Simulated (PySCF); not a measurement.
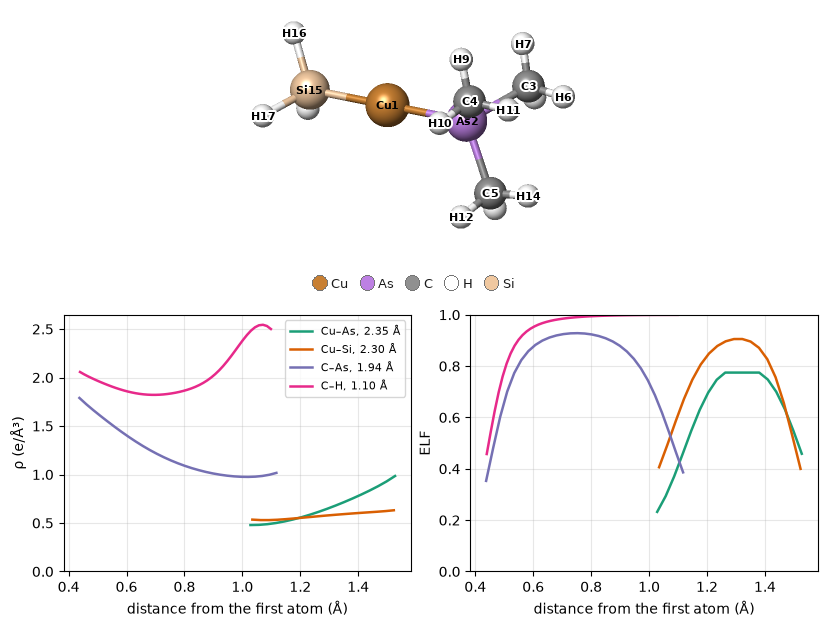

C3H12AsCuSi (Cu(AsMe3)(SiH3)). Electron density and electron localisation function along straight lines between neighbouring atoms. The curves leave out the atomic cores. The structure is drawn too.

Geometry: PBE0-D3(BJ)/def2-SVP.

These are results of PySCF 2.14.0, CAM-B3LYP/def2-SVPD, SCF density, gas phase, not measurements.

```json
{"atom": "Cu", "x (Å)": "0.0180", "y (Å)": "0.0036", "z (Å)": "-1.7413"}
{"atom": "As", "x (Å)": "-0.0095", "y (Å)": "-0.0057", "z (Å)": "0.6080"}
{"atom": "C", "x (Å)": "1.3237", "y (Å)": "-1.1048", "z (Å)": "1.4982"}
{"atom": "C", "x (Å)": "0.2613", "y (Å)": "1.6999", "z (Å)": "1.4994"}
{"atom": "C", "x (Å)": "-1.6387", "y (Å)": "-0.6248", "z (Å)": "1.4684"}
{"atom": "H", "x (Å)": "1.2109", "y (Å)": "-1.0479", "z (Å)": "2.5906"}
{"atom": "H", "x (Å)": "2.3275", "y (Å)": "-0.7591", "z (Å)": "1.2141"}
{"atom": "H", "x (Å)": "1.2112", "y (Å)": "-2.1477", "z (Å)": "1.1706"}
{"atom": "H", "x (Å)": "1.2292", "y (Å)": "2.1175", "z (Å)": "1.1902"}
{"atom": "H", "x (Å)": "-0.5299", "y (Å)": "2.3992", "z (Å)": "1.1950"}
{"atom": "H", "x (Å)": "0.2465", "y (Å)": "1.5790", "z (Å)": "2.5923"}
{"atom": "H", "x (Å)": "-2.4740", "y (Å)": "0.0234", "z (Å)": "1.1685"}
{"atom": "H", "x (Å)": "-1.8580", "y (Å)": "-1.6493", "z (Å)": "1.1372"}
{"atom": "H", "x (Å)": "-1.5344", "y (Å)": "-0.6056", "z (Å)": "2.5629"}
{"atom": "Si", "x (Å)": "0.0385", "y (Å)": "0.0276", "z (Å)": "-4.0399"}
{"atom": "H", "x (Å)": "1.3436", "y (Å)": "0.4547", "z (Å)": "-4.6683"}
{"atom": "H", "x (Å)": "-0.9728", "y (Å)": "0.9568", "z (Å)": "-4.6694"}
{"atom": "H", "x (Å)": "-0.2495", "y (Å)": "-1.3001", "z (Å)": "-4.6989"}
```

What can be read from the curves?

Cu–As (2.35 Å): ρ is about 0.54 e/Å³ halfway; the ELF peaks at about 0.75 between the atoms.
Cu–Si (2.30 Å): ρ is about 0.54 e/Å³ halfway; the ELF peaks at about 0.90 between the atoms.
C–As (1.94 Å): ρ is about 0.98 e/Å³ halfway; the ELF peaks at about 0.95 between the atoms: a shared electron pair.
C–H (1.10 Å): ρ is about 1.9 e/Å³ halfway; the ELF climbs to about 1 towards the hydrogen, as it does in any bond to H; an ordinary covalent bond to hydrogen.

Run time: the TDDFT CAM-B3LYP/def2-SVPD run behind this (18 atoms in its input) took 5.1 min (wall time) on one thread of Intel Xeon at 2.5 GHz, with a peak memory of 1.6 GiB. The host was shared with other jobs.
